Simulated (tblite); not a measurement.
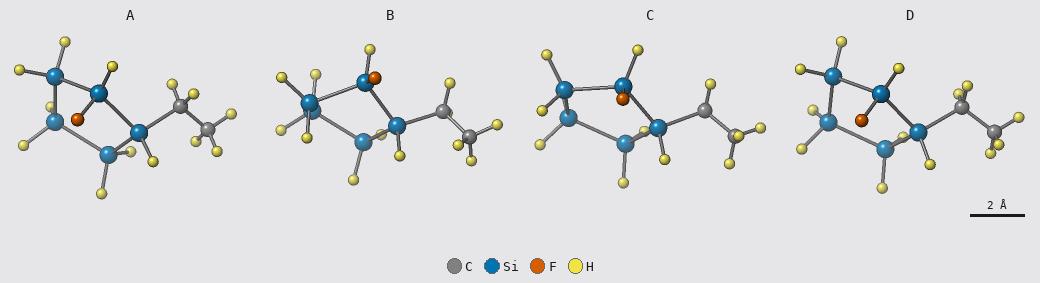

4 geometries from one relaxation of C₂H₁₃FSi₅, in shuffled order. Style: ball-and-stick. Shown from a free direction.

Computed with GFN2-xTB geometry optimisation, gas phase (tblite). 

Order the frames from highest to lowest energy.

Answer. B, C, D, A. They are steps 0, 71, 137, 240, at +28.8 kcal/mol, +3.40 kcal/mol, +1.62 kcal/mol relative to the last. The largest move after the best rigid fit is that of an H atom, 2.80 Å. By element the largest moves are H 2.80 Å, F 2.07 Å, Si 1.16 Å, C 0.94 Å. Near-neighbour distances that change, for instance: Si–Si 2.223 → 2.355 Å, Si–Si 2.232 → 2.339 Å, C–Si 1.855 → 1.912 Å, C–H 1.134 → 1.092 Å. Among the angles between lasting bonds that change: F–Si–H 113.7° → 99.3°, Si–Si–H 107.9° → 120.0°, Si–Si–H 107.9° → 118.6°. Among other motions, torsion angles change about Si–Si by about 75°, C–Si by about 55°, Si–Si by about 40°. Over 240 geometry steps the energy falls by 28.8 kcal/mol.

Cost: the GFN2-xTB geometry optimisation behind this (21 atoms in its input) needed 3.6 s of wall time on one thread of Arm Neoverse V1, with a peak memory of 0.18 GiB. The host was shared with other jobs.
